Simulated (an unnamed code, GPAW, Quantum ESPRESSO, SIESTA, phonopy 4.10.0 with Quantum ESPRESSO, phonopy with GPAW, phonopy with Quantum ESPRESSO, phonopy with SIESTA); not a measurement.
# RbSbTe3 (Pm-3m): zone-centre modes from displaced atoms

Is this structure of RbSbTe3 (Pm-3m) stable at the zone centre, and do the programs agree?

Program: Quantum ESPRESSO 7.5. Level of theory: DFT PBE, plane waves, GBRV ultrasoft pseudopotentials (first level). Results are calculated unless marked as measured.

The structure was built from a prototype and need not be the compound's stable phase.

## Step 1: Set-up

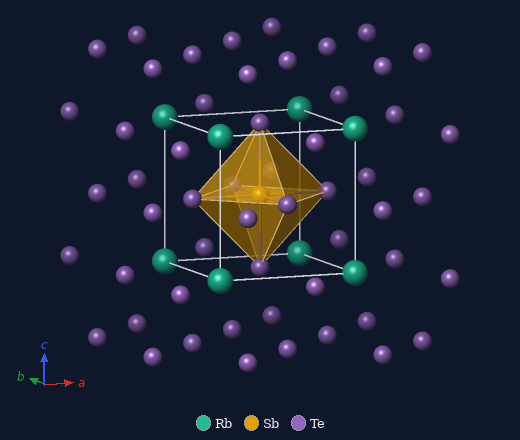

Start, viewed slightly off an axis; rubidium teal, antimony orange, tellurium purple. Some periodic images of atoms are drawn too.

## Step 2: A first look

A cheap run with smearing and empty bands tells whether the crystal has a gap, which sets the smearing width and the k meshes later on.

This step: DFT PBE, scalar-relativistic, plane waves, PAW; PAW set soft_1 (unnamed code).

Input file input.yaml:

```yaml
crystal:
  lattice:
    - [5.7618, 0.0, 0.0]
    - [0.0, 5.7618, 0.0]
    - [0.0, 0.0, 5.7618]
  atoms:
    - { symbol: Rb, position: [0.0, 0.0, 0.0] }
    - { symbol: Sb, position: [0.5, 0.5, 0.5] }
    - { symbol: Te, position: [0.5, 0.5, 0.0] }
    - { symbol: Te, position: [0.5, 0.0, 0.5] }
    - { symbol: Te, position: [0.0, 0.5, 0.5] }
kpoints:
  mp_grid: { grid: [4, 4, 4] }
hamiltonian:
  xc: pbe
  pseudopotentials: { kind: paw, paw: { folder: soft_1 } }
scf:
  occupations: { method: gaussian, width: 0.1 }
output:
  forces: true
  stress: true
  eigenvalues: true
```

Run with:

```sh
dft run input.yaml --threads 4 --pin off --max-ram 9216MiB --backend cpu --events-out ev --progress --plain --runs-dir out
```

Numbers of over 12 decimals in the logs are rounded to 6 here.

The program printed:

```text
Engine: dft, aarch64-unknown-linux-gnu
Pseudopotentials: kind: paw
Pseudopotential: Rb, paw, valence charge 9, recommended cutoff 420 eV (normal), soft_1/Rb.paw
Pseudopotential: Sb, paw, valence charge 15, recommended cutoff 420 eV (normal), soft_1/Sb.paw
Pseudopotential: Te, paw, valence charge 16, recommended cutoff 420 eV (normal), soft_1/Te.paw
Functional definition: PBE
  parameter kappa = 0.804
  parameter beta = 0.066725
  exchange = pbe_x(kappa = kappa, mu = beta*pi^2/3)
  correlation = pbe_c(beta = beta)
Crystal: 5 atoms, lattice volume = 191.282 Å³
Basis set: ecut = 420 eV, 3743 PW (Γ), exchange–correlation on 80×80×80 points (8 copies of the dense FFT grid, shifted against one another)
Bands: 44, of which v1, the nominal top of the filled ones, is band 36 counted from 1 (35 counted from 0)
Symmetry: 48 space group operations
Space group: Pm-3m (ITA 221), of the structure as read, at distance tolerance 5.8e-5 Å
[...]
--- Forces (eV/Å), atoms counted from 1 ---
  atom   1  Rb    -0.00000000     0.00000000    -0.00000000
  atom   2  Sb     0.00000000    -0.00000000     0.00000000
  atom   3  Te     0.00000000    -0.00000000     0.00000000
  atom   4  Te     0.00000000    -0.00000000    -0.00000000
  atom   5  Te     0.00000000    -0.00000000    -0.00000000
  max |Σ_I F_I| component: 7.17e-29 eV/Å
--- Stress (GPa, compression-positive) ---
        2.033026       0.000000      -0.000000
        0.000000       2.033026       0.000000
        0.000000       0.000000       2.033026
  P = ⅓ Tr σ = 2.0330 GPa (20.330 kbar)
--- Band table (eV; the first three rows and the last of 10) ---
  k-point 0: bands = [... 32 lower, 5.7022, 5.7022, 5.8527, 5.8527, 5.8527, 9.5478, 10.2654, 10.2654, ... 4 higher]
  k-point 1: bands = [... 32 lower, 5.3869, 5.4780, 5.5723, 5.7577, 5.7577, 9.9829, 10.3711, 10.4796, ... 4 higher]
  k-point 2: bands = [... 32 lower, 5.0729, 5.2851, 5.7126, 5.7126, 6.2253, 7.1368, 10.8572, 11.1702, ... 4 higher]
  k-point 9: bands = [... 32 lower, 5.3977, 6.4200, 6.4200, 6.4200, 6.8862, 6.8862, 6.8862, 7.8957, ... 4 higher]
[key lines of the parts left out:]
SCF converged after 10 iterations
Free energy (F): -30692.573785 eV
Fermi energy:    6.240345 eV
```

It took 2.1 s on 4 threads of Arm Neoverse V1, shared host; peak memory 0.52 GiB; 7.6 s of CPU time.

Numbers from this step:

```yaml
pressure: 2.033 GPa
volume_per_atom: 38.26 Å³
gap_on_the_k_mesh: 0 eV
```

No gap opens on this mesh, so smearing is kept; the start stands at 2.0 GPa.

## Step 3: The level's own cell, Quantum ESPRESSO PBE

A level has its own equilibrium cell, which is sought here; levels that aren't relaxed below take the first one's cell. Plane waves with GBRV ultrasoft potentials: the basis doesn't move with the atoms and converges with the cutoff.

This step: DFT PBE, plane waves, GBRV ultrasoft pseudopotentials (Quantum ESPRESSO 7.5).

Input file relax.py:

```python
import os
import numpy as np
from ase.io import read, write
from ase.calculators.espresso import Espresso, EspressoProfile
from ase.constraints import FixSymmetry
from ase.optimize import BFGS
from ase.filters import FrechetCellFilter

def calculator(label):
    return Espresso(profile=EspressoProfile(command='mpirun -n 4 pw.x -nk 4', pseudo_dir=os.path.abspath('pseudo')), directory=label,
                    pseudopotentials={'Rb': 'Rb.upf', 'Sb': 'Sb.upf', 'Te': 'Te.upf'}, kpts=(6, 6, 6),
                    input_data=dict(ecutwfc=54.0, ecutrho=324.0, occupations='smearing', smearing='fd', degauss=0.00735, conv_thr=1e-10,
                                    mixing_beta=0.7, electron_maxstep=200, tprnfor=True, tstress=True, disk_io='none'))

atoms = read('POSCAR')
atoms.set_constraint(FixSymmetry(atoms, symprec=1e-3))
atoms.calc = calculator('relax')
opt = BFGS(FrechetCellFilter(atoms), trajectory='relax.traj')
if not opt.run(fmax=0.002, steps=80):
    raise RuntimeError('relaxation not converged')
print('cell', atoms.cell.cellpar().round(4), 'volume per atom', round(atoms.get_volume() / len(atoms), 4))
```

Input file POSCAR:

```
Rb Sb Te
 1.0000000000000000
     5.7618000000000000    0.0000000000000000    0.0000000000000000
     0.0000000000000000    5.7618000000000000    0.0000000000000000
     0.0000000000000000    0.0000000000000000    5.7618000000000000
 Rb  Sb  Te 
   1   1   3
Direct
  0.0000000000000000  0.0000000000000000  0.0000000000000000
  0.5000000000000000  0.5000000000000000  0.5000000000000000
  0.5000000000000000  0.5000000000000000  0.0000000000000000
  0.5000000000000000  0.0000000000000000  0.5000000000000000
  0.0000000000000000  0.5000000000000000  0.5000000000000000
```

Run with:

```sh
python relax.py
```

The program printed:

```text
[clock times left out]
Step          Energy          fmax
BFGS:    0    -4321.934241        0.525617
BFGS:    1    -4321.945710        0.490731
BFGS:    2    -4322.028192        0.040901
BFGS:    3    -4322.028863        0.003857
BFGS:    4    -4322.028875        0.000038
cell [ 5.9062  5.9062  5.9062 90.     90.     90.    ] volume per atom 41.2047
```

The steps of the relaxation:

| step | energy less that of the first step (eV) | volume (Å³) |
| --- | --- | --- |
| 1 | 0.0000 | 191.28 |
| 2 | -0.0115 | 192.15 |
| 3 | -0.0940 | 204.72 |
| 4 | -0.0946 | 205.90 |
| 5 | -0.0946 | 206.02 |

| conventional cell, symmetrised | before | after | change |
| --- | --- | --- | --- |
| a (Å) | 5.762 | 5.906 | +2.5 % |
| b (Å) | 5.762 | 5.906 | +2.5 % |
| c (Å) | 5.762 | 5.906 | +2.5 % |
| volume (Å³/atom) | 38.26 | 41.20 | +7.7 % |

Final coordinates:

```
Rb Sb Te
1.0
     5.90617    0.00000    0.00000
     0.00000    5.90617    0.00000
     0.00000    0.00000    5.90617
Rb Sb Te
1 1 3
Direct
  0.00000 0.00000 0.00000
  0.50000 0.50000 0.50000
  0.50000 0.50000 0.00000
  0.50000 0.00000 0.50000
  0.00000 0.50000 0.50000
```

Numbers from this step:

| Property | Result |
| --- | --- |
| volume per atom | 41.20 Å³ |

The cutoff is raised for this step, since the stress converges more slowly than the forces and a low one would shrink the cell.

## Step 4: Displaced cells, Quantum ESPRESSO PBE (own cell)

At the zone centre all cells move alike, so single atoms of the unit cell are moved, by 0.01 Å along the few directions that symmetry leaves unlike.

Input file forces.py:

```python
import os
import numpy as np
from ase.io import read, write
from ase.calculators.espresso import Espresso, EspressoProfile
from glob import glob

def calculator(label):
    return Espresso(profile=EspressoProfile(command='mpirun -n 4 pw.x -nk 4', pseudo_dir=os.path.abspath('pseudo')), directory=label,
                    pseudopotentials={'Rb': 'Rb.upf', 'Sb': 'Sb.upf', 'Te': 'Te.upf'}, kpts=(6, 6, 6),
                    input_data=dict(ecutwfc=40.0, ecutrho=240.0, occupations='smearing', smearing='fd', degauss=0.00735, conv_thr=1e-10,
                                    mixing_beta=0.7, electron_maxstep=200, tprnfor=True, tstress=False, disk_io='none'))

forces = []
for name in sorted(glob('POSCAR-*')):
    atoms = read(name, format='vasp')
    atoms.calc = calculator(name.replace('POSCAR', 'disp'))
    forces.append(atoms.get_forces())
    print(name, 'energy', round(atoms.get_potential_energy(), 6), 'eV  largest force', round(float(abs(forces[-1]).max()), 5), 'eV/A', flush=True)
np.save('forces.npy', np.array(forces))
```

Input file POSCAR:

```
Rb Sb Te
 1.0000000000000000
     5.9061659999999998    0.0000000000000000    0.0000000000000000
     0.0000000000000000    5.9061659999999998    0.0000000000000000
     0.0000000000000000    0.0000000000000000    5.9061659999999998
 Rb  Sb  Te 
   1   1   3
Direct
  0.0000000000000000  0.0000000000000000  0.0000000000000000
  0.5000000000000000  0.5000000000000000  0.5000000000000000
  0.5000000000000000  0.5000000000000000  0.0000000000000000
  0.5000000000000000  0.0000000000000000  0.5000000000000000
  0.0000000000000000  0.5000000000000000  0.5000000000000000
```

Input file displace.py:

```python
import phonopy
from phonopy.interface.calculator import read_crystal_structure, write_supercells_with_displacements

cell, info = read_crystal_structure('POSCAR', interface_mode='vasp')
ph = phonopy.Phonopy(cell, supercell_matrix=[1, 1, 1], primitive_matrix='P')
ph.generate_displacements(distance=0.01)
write_supercells_with_displacements('vasp', ph.supercell, ph.supercells_with_displacements)
ph.save('phonopy_disp.yaml')
print(len(ph.supercells_with_displacements), 'displaced supercells of', len(ph.supercell), 'atoms')
```

Run with:

```sh
python displace.py
python forces.py
```

The program printed:

```text
POSCAR-001 energy -4322.016578 eV  largest force 0.00393 eV/A
POSCAR-002 energy -4322.016716 eV  largest force 0.02352 eV/A
POSCAR-003 energy -4322.016612 eV  largest force 0.00656 eV/A
```

The largest force components lie between 0.0039 and 0.024 eV/Å; forces this small want a tight SCF. The forces are taken at 40 Ry, well under the cutoff of the relaxation, so they carry a larger basis error.

## Step 5: Force constants by phonopy, Quantum ESPRESSO PBE (own cell)

Forces over shifts give the constants, symmetry fills in the rest, and the drift of the forces is removed so that the acoustic modes vanish at Γ.

Input file phonons.py:

```python
import numpy as np
import phonopy

ph = phonopy.load('phonopy_disp.yaml', produce_fc=False, is_nac=False)
f = np.load('forces.npy')
ph.forces = f - f.mean(axis=1, keepdims=True)
ph.produce_force_constants()
ph.symmetrize_force_constants()
ph.run_qpoints([[0, 0, 0]])
print('THz', np.round(ph.qpoints.frequencies[0], 3))
ph.set_irreps([0, 0, 0], degeneracy_tolerance=0.05)
ph.show_irreps()
```

Run with:

```sh
python phonons.py
```

The program printed:

```text
THz [-2.511 -2.511 -2.511 -0.897 -0.897 -0.897 -0.     0.     0.     0.346
  0.346  0.346  1.158  1.158  1.158]

-------------------------------
  Irreducible representations
-------------------------------
q-point: [0. 0. 0.]
Point group: m-3m
Point group at q-point: m-3m

Original rotation matrices:

     1         2         3         4         5         6
 --------  --------  --------  --------  --------  --------
  1  0  0  -1  0  0   0 -1  0   0  1  0  -1  0  0   1  0  0
  0  1  0   0 -1  0   1  0  0  -1  0  0   0 -1  0   0  1  0
  0  0  1   0  0 -1   0  0  1   0  0 -1   0  0  1   0  0 -1

     7         8         9        10        11        12
 --------  --------  --------  --------  --------  --------
  0  1  0   0 -1  0   1  0  0  -1  0  0   0 -1  0   0  1  0
 -1  0  0   1  0  0   0 -1  0   0  1  0  -1  0  0   1  0  0
  0  0  1   0  0 -1   0  0 -1   0  0  1   0  0 -1   0  0  1

    13        14        15        16        17        18
 --------  --------  --------  --------  --------  --------
 -1  0  0   1  0  0   0  1  0   0 -1  0   0  0  1   0  0 -1
  0  1  0   0 -1  0   1  0  0  -1  0  0   1  0  0  -1  0  0
  0  0 -1   0  0  1   0  0 -1   0  0  1   0  1  0   0 -1  0

    19        20        21        22        23        24
 --------  --------  --------  --------  --------  --------
  0  0  1   0  0 -1   0  0  1   0  0 -1   0  0  1   0  0 -1
  0 -1  0   0  1  0  -1  0  0   1  0  0   0  1  0   0 -1  0
  1  0  0  -1  0  0   0 -1  0   0  1  0  -1  0  0   1  0  0

    25        26        27        28        29        30
 --------  --------  --------  --------  --------  --------
  0  0 -1   0  0  1   0  0 -1   0  0  1   0  0 -1   0  0  1
  1  0  0  -1  0  0   0 -1  0   0  1  0  -1  0  0   1  0  0
  0 -1  0   0  1  0  -1  0  0   1  0  0   0  1  0   0 -1  0

    31        32        33        34        35        36
 --------  --------  --------  --------  --------  --------
  0  0 -1   0  0  1   0  1  0   0 -1  0   1  0  0  -1  0  0
[...]
37        38        39        40        41        42
 --------  --------  --------  --------  --------  --------
[...]
43        44        45        46        47        48
 --------  --------  --------  --------  --------  --------
[...]
Transformation matrix:

 1.000  0.000  0.000
 0.000  1.000  0.000
 0.000  0.000  1.000

Rotation matrices after transformation matrix:

     E         i        C4        S4       C4^2       sgh
 --------  --------  --------  --------  --------  --------
[...]
C4        S4       C4^2       sgh       C2        sgd
 --------  --------  --------  --------  --------  --------
[...]
C4^2       sgh       C2        sgd       C3        S6
 --------  --------  --------  --------  --------  --------
[...]
C2        sgd       C3        S6        C4        S4
 --------  --------  --------  --------  --------  --------
[...]
C3        S6        C2        sgd       C3        S6
 --------  --------  --------  --------  --------  --------
[...]
C4        S4        C3        S6        C4        S4
 --------  --------  --------  --------  --------  --------
[...]
0  1  0   0 -1  0   0  0  1   0  0 -1   0  0  1   0  0 -1
  1  0  0  -1  0  0   1  0  0  -1  0  0   0 -1  0   0  1  0

    C3        S6        C2        sgd       C3        S6
 --------  --------  --------  --------  --------  --------
  0 -1  0   0  1  0  -1  0  0   1  0  0   0 -1  0   0  1  0
  0  0  1   0  0 -1   0  0  1   0  0 -1   0  0 -1   0  0  1
 -1  0  0   1  0  0   0  1  0   0 -1  0   1  0  0  -1  0  0

    C2        sgd       C3        S6        C4        S4
 --------  --------  --------  --------  --------  --------
 -1  0  0   1  0  0   0  1  0   0 -1  0   1  0  0  -1  0  0
  0  0 -1   0  0  1   0  0 -1   0  0  1   0  0 -1   0  0  1
  0 -1  0   0  1  0  -1  0  0   1  0  0   0  1  0   0 -1  0

Character table:

  1 (  -2.511): T1u
    ( 3,   0.0) ( 3, 180.0) ( 1,   0.0) ( 1, 180.0) ( 1, 180.0) ( 1,   0.0)
    ( 1,   0.0) ( 1, 180.0) ( 1, 180.0) ( 1,   0.0) ( 1, 180.0) ( 1,   0.0)
    ( 1, 180.0) ( 1,   0.0) ( 1, 180.0) ( 1,   0.0) ( 0,   0.0) ( 0,   0.0)
    ( 1, 180.0) ( 1,   0.0) ( 0,   0.0) ( 0,   0.0) ( 1,   0.0) ( 1, 180.0)
    ( 0,   0.0) ( 0,   0.0) ( 1, 180.0) ( 1,   0.0) ( 0,   0.0) ( 0,   0.0)
    ( 1,   0.0) ( 1, 180.0) ( 0,   0.0) ( 0,   0.0) ( 1,   0.0) ( 1, 180.0)
    ( 0,   0.0) ( 0,   0.0) ( 1, 180.0) ( 1,   0.0) ( 0,   0.0) ( 0,   0.0)
    ( 1, 180.0) ( 1,   0.0) ( 0,   0.0) ( 0,   0.0) ( 1,   0.0) ( 1, 180.0)

  4 (  -0.897): T2u
    ( 3,   0.0) ( 3, 180.0) ( 1, 180.0) ( 1,   0.0) ( 1, 180.0) ( 1,   0.0)
    ( 1, 180.0) ( 1,   0.0) ( 1, 180.0) ( 1,   0.0) ( 1,   0.0) ( 1, 180.0)
    ( 1, 180.0) ( 1,   0.0) ( 1,   0.0) ( 1, 180.0) ( 0,   0.0) ( 0,   0.0)
    ( 1,   0.0) ( 1, 180.0) ( 0,   0.0) ( 0,   0.0) ( 1, 180.0) ( 1,   0.0)
    ( 0,   0.0) ( 0,   0.0) ( 1,   0.0) ( 1, 180.0) ( 0,   0.0) ( 0,   0.0)
    ( 1, 180.0) ( 1,   0.0) ( 0,   0.0) ( 0,   0.0) ( 1, 180.0) ( 1,   0.0)
    ( 0,   0.0) ( 0,   0.0) ( 1,   0.0) ( 1, 180.0) ( 0,   0.0) ( 0,   0.0)
    ( 1,   0.0) ( 1, 180.0) ( 0,   0.0) ( 0,   0.0) ( 1, 180.0) ( 1,   0.0)

  7 (  -0.000): T1u
[...]
10 (   0.346): T1u
[...]
13 (   1.158): T1u
    ( 3,   0.0) ( 3, 180.0) ( 1,   0.0) ( 1, 180.0) ( 1, 180.0) ( 1,   0.0)
    ( 1,   0.0) ( 1, 180.0) ( 1, 180.0) ( 1,   0.0) ( 1, 180.0) ( 1,   0.0)
    ( 1, 180.0) ( 1,   0.0) ( 1, 180.0) ( 1,   0.0) ( 0,   0.0) ( 0,   0.0)
    ( 1, 180.0) ( 1,   0.0) ( 0,   0.0) ( 0,   0.0) ( 1,   0.0) ( 1, 180.0)
    ( 0,   0.0) ( 0,   0.0) ( 1, 180.0) ( 1,   0.0) ( 0,   0.0) ( 0,   0.0)
    ( 1,   0.0) ( 1, 180.0) ( 0,   0.0) ( 0,   0.0) ( 1,   0.0) ( 1, 180.0)
    ( 0,   0.0) ( 0,   0.0) ( 1, 180.0) ( 1,   0.0) ( 0,   0.0) ( 0,   0.0)
    ( 1, 180.0) ( 1,   0.0) ( 0,   0.0) ( 0,   0.0) ( 1,   0.0) ( 1, 180.0)
```

Worked out from the results:

- highest optical zone-centre mode (no LO-TO term): 38.62 cm⁻¹
- lowest optical zone-centre mode: -83.75 cm⁻¹

No LO-TO term; unit eigenvectors of the mass-weighted matrix. Modes at Γ, with each element's share of the kinetic energy (negative means imaginary):

| mode | frequency (cm⁻¹) | symmetry | Rb % | Sb % | Te % |
| --- | --- | --- | --- | --- | --- |
| 1 | -83.8 | T1u | 0 | 76 | 24 |
| 2 | -83.8 | T1u | 0 | 76 | 24 |
| 3 | -83.8 | T1u | 0 | 76 | 24 |
| 4 | -29.9 | T2u | 0 | 0 | 100 |
| 5 | -29.9 | T2u | 0 | 0 | 100 |
| 6 | -29.9 | T2u | 0 | 0 | 100 |
| 7 | 0.0 | T1u | 14 | 21 | 65 |
| 8 | 0.0 | T1u | 14 | 21 | 65 |
| 9 | 0.0 | T1u | 14 | 21 | 65 |
| 10 | 11.6 | T1u | 1 | 0 | 98 |
| 11 | 11.6 | T1u | 1 | 0 | 98 |
| 12 | 11.6 | T1u | 1 | 0 | 98 |
| 13 | 38.6 | T1u | 84 | 3 | 13 |
| 14 | 38.6 | T1u | 84 | 3 | 13 |
| 15 | 38.6 | T1u | 84 | 3 | 13 |

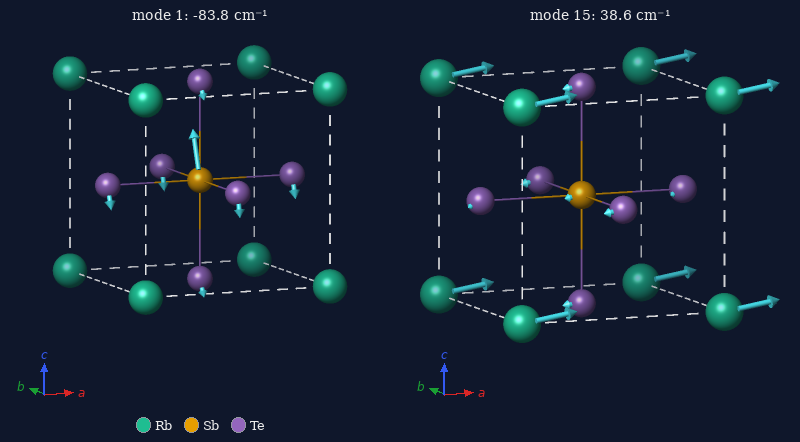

Displacement patterns of modes 1 and 15 at Γ; arrows are exaggerated. Some periodic images of atoms are drawn too.

The lowest optical mode at Γ is imaginary, 84i cm⁻¹.

## Step 6: Relaxing the cell, GPAW PBE

A level has its own equilibrium cell, which is sought here; levels that aren't relaxed below take the first one's cell. Plane waves don't move with the atoms and converge with the cutoff; the PAW setups add fixed atomic parts.

This step: DFT PBE, scalar-relativistic, plane waves, GPAW PAW setups (GPAW 26.7.0).

Input file relax.py:

```python
import os
import numpy as np
from ase.io import read, write
from gpaw import GPAW, PW, FermiDirac
from ase.constraints import FixSymmetry
from ase.optimize import BFGS
from ase.filters import FrechetCellFilter

def calculator(label):
    return GPAW(mode=PW(650), xc='PBE', kpts={'size': (6, 6, 6), 'gamma': True}, occupations=FermiDirac(0.1),
                convergence={'forces': 1e-4, 'density': 1e-7}, maxiter=200, txt=label + '.txt')

atoms = read('POSCAR')
atoms.set_constraint(FixSymmetry(atoms, symprec=1e-3))
atoms.calc = calculator('relax')
opt = BFGS(FrechetCellFilter(atoms), trajectory='relax.traj')
if not opt.run(fmax=0.002, steps=80):
    raise RuntimeError('relaxation not converged')
print('cell', atoms.cell.cellpar().round(4), 'volume per atom', round(atoms.get_volume() / len(atoms), 4))
```

POSCAR is that of step 4.

Run with:

```sh
mpirun -n 4 gpaw python relax.py
```

The program printed:

```text
[clock times left out]
Step          Energy          fmax
BFGS:    0      -15.742189        0.064060
BFGS:    1      -15.742348        0.060673
BFGS:    2      -15.743673        0.000898
cell [ 5.8858  5.8858  5.8858 90.     90.     90.    ] volume per atom 40.779
cell [ 5.8858  5.8858  5.8858 90.     90.     90.    ] volume per atom 40.779
cell [ 5.8858  5.8858  5.8858 90.     90.     90.    ] volume per atom 40.779
cell [ 5.8858  5.8858  5.8858 90.     90.     90.    ] volume per atom 40.779
```

Relaxation path:

| step | energy less that of the first step (eV) | volume (Å³) |
| --- | --- | --- |
| 1 | 0.0000 | 206.02 |
| 2 | -0.0002 | 205.91 |
| 3 | -0.0015 | 203.90 |

| conventional cell, symmetrised | before | after | change |
| --- | --- | --- | --- |
| a (Å) | 5.906 | 5.886 | -0.3 % |
| b (Å) | 5.906 | 5.886 | -0.3 % |
| c (Å) | 5.906 | 5.886 | -0.3 % |
| volume (Å³/atom) | 41.20 | 40.78 | -1.0 % |

Final coordinates:

```cif
data_structure
_symmetry_space_group_name_H-M 'P 1'
_symmetry_Int_Tables_number 1
_cell_length_a 5.8858
_cell_length_b 5.8858
_cell_length_c 5.8858
_cell_angle_alpha 90.000
_cell_angle_beta 90.000
_cell_angle_gamma 90.000
_cell_volume 203.90
loop_
_atom_site_label
_atom_site_type_symbol
_atom_site_fract_x
_atom_site_fract_y
_atom_site_fract_z
_atom_site_occupancy
Rb1 Rb 0.00000 0.00000 0.00000 1
Sb2 Sb 0.50000 0.50000 0.50000 1
Te3 Te 0.50000 0.50000 0.00000 1
Te4 Te 0.50000 0.00000 0.50000 1
Te5 Te 0.00000 0.50000 0.50000 1
```

Numbers from this step:

```yaml
volume_per_atom: 40.78 Å³
```

Its volume is 1.0 % below that of the first level. The cutoff is raised for this step, since the stress converges more slowly than the forces and a low one would shrink the cell.

(Continued in part 2 of 2.)

[Host names and launcher messages were left out of these logs when they were recorded.]

[Logs are printed without paths, hosts, clocks, repeated set-up lines and the standing remarks that a program may print on its own settings, such as how far it seeks lower states.]

[Hosts, paths, dates, database ids (printed as entryN), source tags and the programs' standing remarks are cut or masked in the printed files.]
